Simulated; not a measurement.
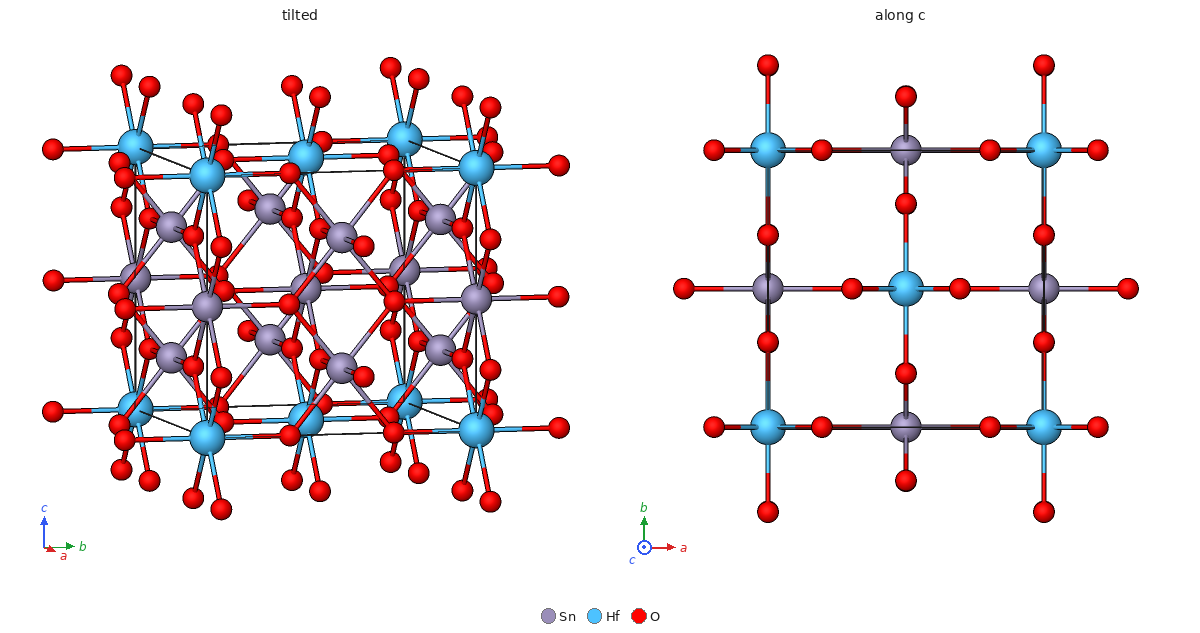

This ball-and-stick model is shown slightly off an axis and along the c axis. The wireframe shows the conventional unit cell. Some neighbours outside the box are added.

HfSn₃O₈, space group Cmmm (No. 65), a = 6.752 Å, b = 6.775 Å, c = 6.416 Å, α = 90.00°, β = 90.00°, γ = 90.00°. It derives from a structure type filled with these elements by a generator (whether the compound takes this form wasn't checked). Earlier steps of the study may have refined or changed the cell and positions. It was the input of a calculation with the program.

This one geometry was computed with an electronic-structure code (DFT, plane waves, PAW) at five levels of theory: r2SCAN, PBE with spin-orbit coupling, PBE, HSE06 and PBE0. It was relaxed beforehand with r2SCAN.

> Which level gives the highest pressure at this volume, and what does that say about its equilibrium volume?

Highest: PBE with spin-orbit coupling (6.9 GPa) and PBE (7.0 GPa), which points to the largest equilibrium volume. Lowest, with the smallest volume: HSE06 (-1.0 GPa) and PBE0 (-1.1 GPa). Levels within 0.5 GPa of each other can't be told apart.

> How does the band gap change with the level of theory?

PBE: a gap of 2.01 eV, direct; PBE with spin-orbit coupling: a gap of 2.01 eV, direct; r2SCAN: a gap of 2.66 eV, direct; HSE06: a gap of 3.72 eV, direct; PBE0: a gap of 4.45 eV, direct.

> Collect the results in a table.

| level | cutoff (eV) | k-mesh of the run's cell | gap (eV) | pressure (GPa) |
| --- | --- | --- | --- | --- |
| r2SCAN | 500 | 6×6×4 | 2.66 | 0.0 |
| PBE with spin-orbit coupling | 420 | 6×6×4 | 2.01 | 6.9 |
| PBE | 420 | 6×6×4 | 2.01 | 7.0 |
| HSE06 | 420 | 4×4×2 | 3.72 | -1.0 |
| PBE0 | 420 | 4×4×2 | 4.45 | -1.1 |

Gaps are taken on the k-mesh, the band path or extra points of each run.

Run times: 5 timed runs behind this (inputs of 12 atoms) took 9.8 to 73 s of wall time each (median 20 s), on one NVIDIA H100 GPU, with 2 threads of AMD EPYC 7R13 (Zen 3). Of these: r2SCAN single point, 9.8 s; PBE band structure, 12 s; HSE06 single point, 60 s; PBE0 single point, 73 s. Each time covers all that its run computed. The hosts were shared, and the program was a development build.
